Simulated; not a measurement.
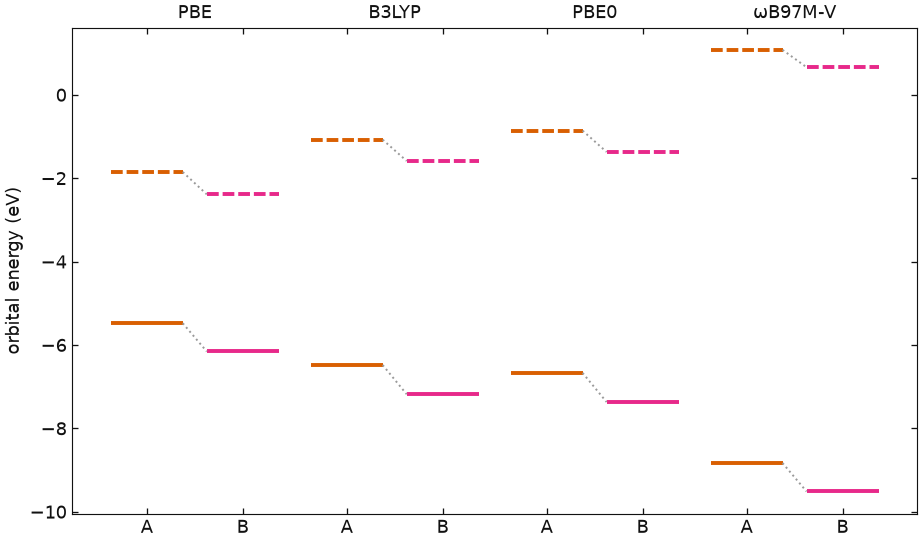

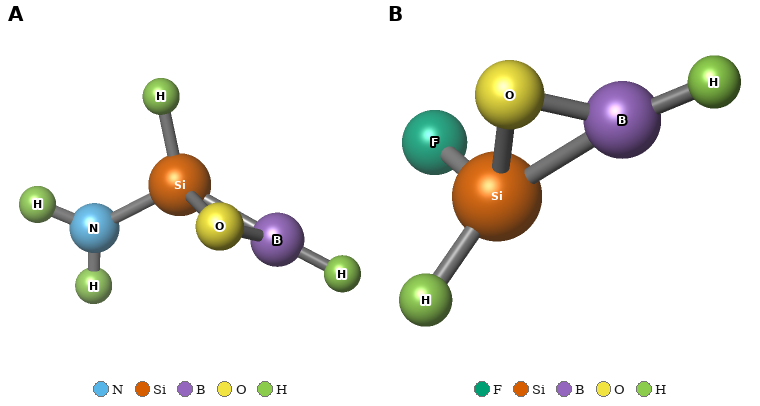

One change: A, BSiNH₄O (SMILES N[Si@@H]1BO1), becomes B, BSiH₂OF (SMILES F[Si@H]1BO1). NH₂ on Si is replaced by F. HOMO (solid) and LUMO (dashed) computed in def2-TZVPP at PBE0-D4/def2-TZVP geometries, both minima by their frequencies, gas phase. Empty levels above zero depend strongly on the basis.

What does the change do to HOMO and LUMO?

PBE: the HOMO falls by 0.68 eV, the LUMO falls by 0.54 eV, and the separation goes from 3.63 to 3.77 eV. B3LYP: the HOMO falls by 0.70 eV, the LUMO falls by 0.51 eV, and the separation goes from 5.41 to 5.60 eV. PBE0: the HOMO falls by 0.70 eV, the LUMO falls by 0.51 eV, and the separation goes from 5.81 to 6.00 eV. ωB97M-V: the HOMO falls by 0.68 eV, the LUMO falls by 0.42 eV, and the separation goes from 9.91 to 10.18 eV.

Do the functionals agree on the effect?

They agree on the direction for both levels; the HOMO shift lies between −0.70 and −0.68 eV and the LUMO shift between −0.54 and −0.42 eV, while the separations themselves differ by up to 6.4 eV between functionals.
